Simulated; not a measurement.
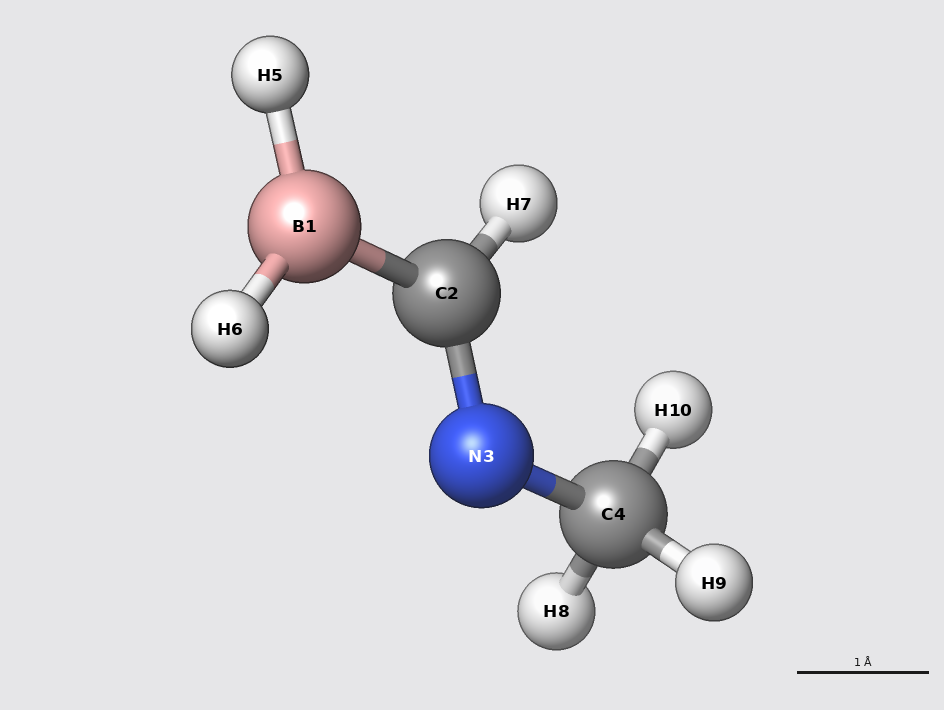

Numbered structure. The geometry was computed by an optimisation with PBE0-D4/def2-TZVP. No frequency run is at hand to confirm it as a minimum.

Which atoms are bonded, and how long are the bonds?

```csv
bond,length (Å)
B1–C2,1.554
B1–H5,1.196
B1–H6,1.192
C2–N3,1.276
C2–H7,1.104
N3–C4,1.434
C4–H8,1.094
C4–H9,1.094
C4–H10,1.099
```

Time and hardware: the PBE0-D4/def2-TZVP run behind this (10 atoms in its input) took 17 s on 2 threads of AMD EPYC 7B13. The host was shared, and the program was a development build.
